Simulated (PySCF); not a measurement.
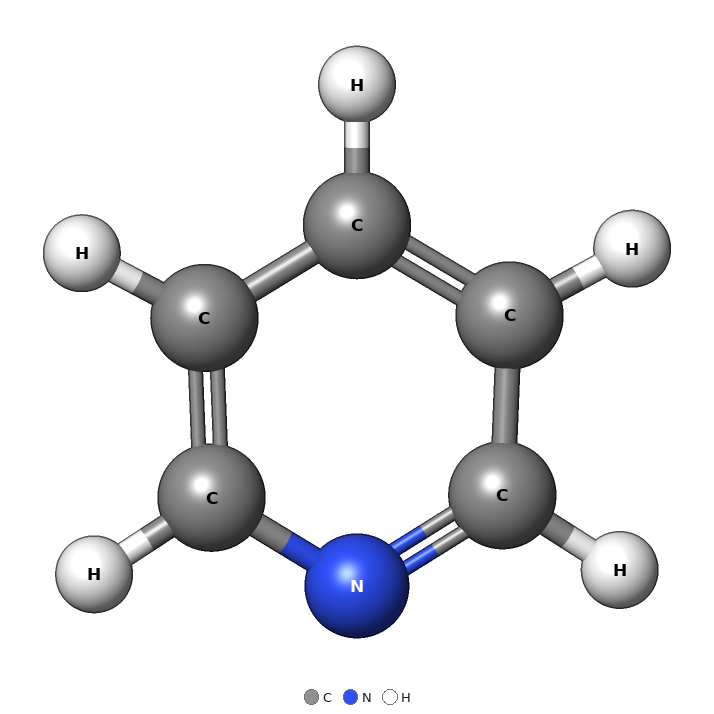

Ball-and-stick drawing of a structure.

Describe the molecule.

It has 11 atoms: 5 carbon, 5 hydrogen and 1 nitrogen (C₅H₅N). Its SMILES string is `c1ccncc1`. Independent rings (smallest set): 1 of 6 members, 1 of them aromatic. All atoms lie on one plane. Coordination: 5 C trigonal planar; 1 N bent.

The parts below concern this one geometry. Atoms keep their numbers from picture to picture. Computed geometry: PBE0-D3(BJ)/def2-TZVP optimisation. No frequency run is at hand to confirm it as a minimum.

## Core levels

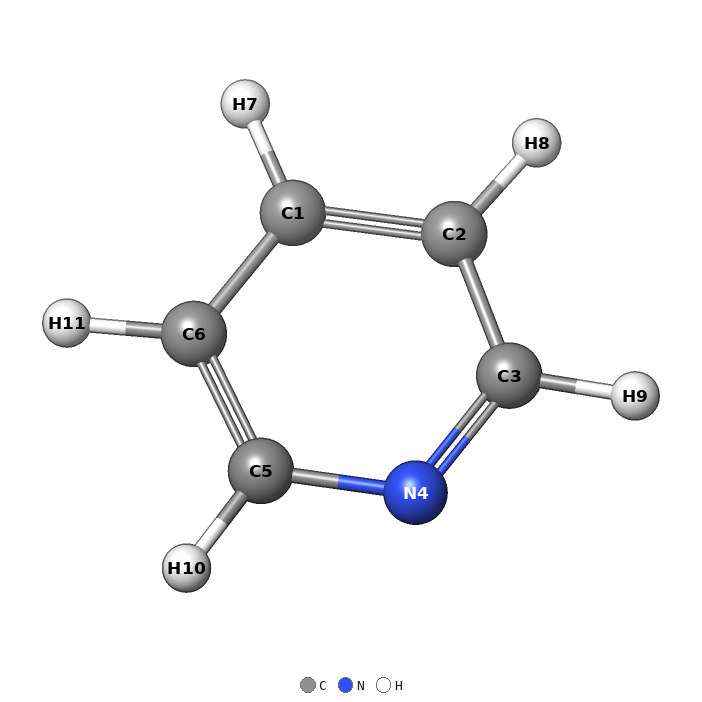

No frequency run is at hand to confirm it as a minimum. Level of theory: delta-SCF UKS SCAN, pcX-3 on the ionised atom, pcseg-2 elsewhere, spin-free X2C (PySCF 2.14.0).

Give the core-electron binding energies (to vacuum) of C1 1s, C2 1s, C3 1s, N4 1s.

| atom | level | binding energy (eV) |
| --- | --- | --- |
| C1 | 1s | 290.8 |
| C2 | 1s | 290.5 |
| C3 | 1s | 291.2 |
| N4 | 1s | 404.5 |

## Levels of theory compared

No frequency run is at hand to confirm it as a minimum. Program: PySCF 2.14.0.

Compare HOMO–LUMO gap (eV), dipole (D) at these levels: B3LYP/pcJ-2; B97-2/pcJ-2; B97-2/pcSseg-2; CAM-B3LYP/aug-cc-pVTZ; KT3/pcSseg-2; PBE0/aug-cc-pVTZ; PBE0/pcJ-2; PBE0/pcSseg-2; WP04/pcSseg-2 in chloroform (IEF-PCM); ωB97X-D/aug-cc-pVTZ; ωB97X-D/pcSseg-2; ωB97X-D/pcSseg-2 in chloroform (IEF-PCM).

| level | HOMO–LUMO gap (eV) | dipole (D) |
| --- | --- | --- |
| B3LYP/pcJ-2 | 6.12 | 2.27 |
| B97-2/pcJ-2 | 6.26 | 2.24 |
| B97-2/pcSseg-2 | 6.26 | 2.24 |
| CAM-B3LYP/aug-cc-pVTZ | 9.08 | 2.30 |
| KT3/pcSseg-2 | 4.36 | 2.14 |
| PBE0/aug-cc-pVTZ | 6.56 | 2.24 |
| PBE0/pcJ-2 | 6.57 | 2.26 |
| PBE0/pcSseg-2 | 6.57 | 2.26 |
| WP04/pcSseg-2 in chloroform (IEF-PCM) | 5.75 | 2.90 |
| ωB97X-D/aug-cc-pVTZ | 10.12 | 2.28 |
| ωB97X-D/pcSseg-2 | 10.26 | 2.29 |
| ωB97X-D/pcSseg-2 in chloroform (IEF-PCM) | 10.34 | 2.93 |

## Bond orders

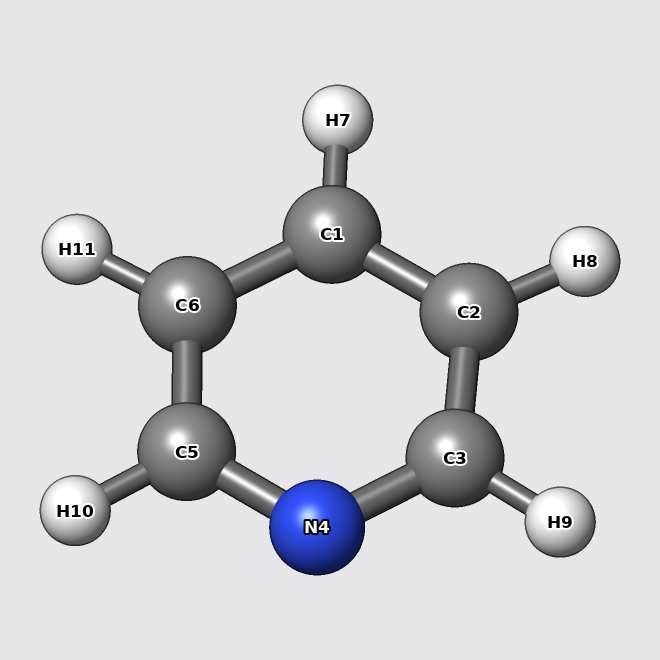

The thickness of each stick grows with its Mayer bond order. No frequency run is at hand to confirm it as a minimum. Level of theory: PBE0/pcSseg-2 (PySCF 2.14.0).

> Which bond has the highest Mayer bond order?

C3–N4 and N4–C5, 1.52, at a length of 1.329 Å.

List the Mayer bond orders of C1–C2, C1–H7, C3–N4, C2–C3, C3–H9, C2–H8 (one bond of each equivalent set).

| bond | Mayer order | length (Å) |
| --- | --- | --- |
| C1–C2 | 1.40 | 1.385 |
| C1–H7 | 1.02 | 1.084 |
| C3–N4 | 1.52 | 1.329 |
| C2–C3 | 1.39 | 1.387 |
| C3–H9 | 1.03 | 1.087 |
| C2–H8 | 1.01 | 1.083 |

Run times: 14 timed runs behind this (inputs of 11 atoms) needed 14 s to 1.7 min of wall time each (median 30 s), on 2 threads of Intel Xeon 6975P-C. Of these: B97-2/pcSseg-2 NMR shielding, 14 s; PBE0/pcSseg-2 NMR shielding, 18 s; wB97X-D/pcSseg-2 NMR shielding (2 runs), 18 to 20 s each; TDDFT CAM-B3LYP/aug-cc-pVTZ, 31 s; B3LYP/pcJ-2 indirect spin-spin coupling, 33 s; TDDFT wB97X-D/aug-cc-pVTZ, 1.7 min. The times give a sense of scale, and aren't a controlled comparison. The hosts were shared with other jobs.
